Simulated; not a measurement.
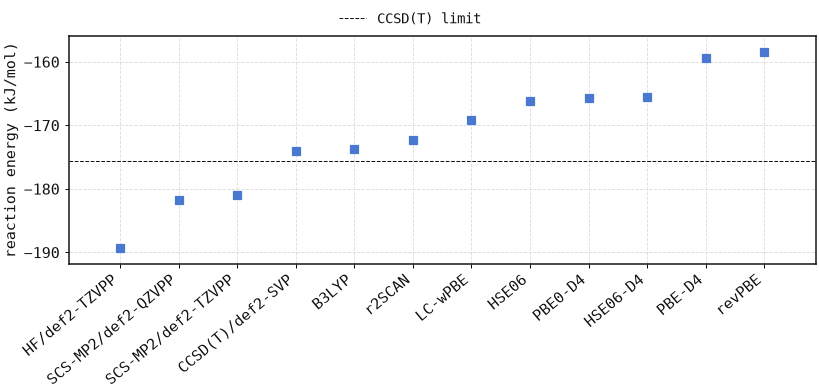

Electronic reaction energy of C₂H₇FOSi (C[SiH](O)CF) → C₂H₇FOSi (CO[SiH](C)F) (SMILES in brackets) at several levels (functionals in def2-TZVPP unless a basis is named), isolated molecules at PBE0-D4 triple-zeta geometries, minima by their frequencies, no zero-point or thermal terms. The line is frozen-core CCSD(T) at the basis limit (MP2 extrapolated from triple and quadruple zeta, plus CCSD(T) less MP2 in a smaller set). No dispersion term is added to B3LYP, r2SCAN, LC-wPBE, HSE06 and revPBE. The distance of SCS-MP2/def2-QZVPP, SCS-MP2/def2-TZVPP and CCSD(T)/def2-SVP to the limit includes basis error.

### What range do the values span, the line included?

From −189.3 kJ/mol (HF/def2-TZVPP) to −158.5 kJ/mol (revPBE).

### Give the values.

```csv
level,kJ/mol,less CCSD(T) limit
HF/def2-TZVPP,−189.3,−13.7
SCS-MP2/def2-QZVPP,−181.7,−6.1
SCS-MP2/def2-TZVPP,−180.9,−5.3
CCSD(T)/def2-SVP,−174.1,1.6
B3LYP,−173.7,2.0
r2SCAN,−172.2,3.4
LC-wPBE,−169.2,6.5
HSE06,−166.2,9.5
PBE0-D4,−165.7,9.9
HSE06-D4,−165.5,10.1
PBE-D4,−159.3,16.3
revPBE,−158.5,17.2
CCSD(T) limit,−175.6,0.0
```

Caveats: one conformer of each flexible molecule.
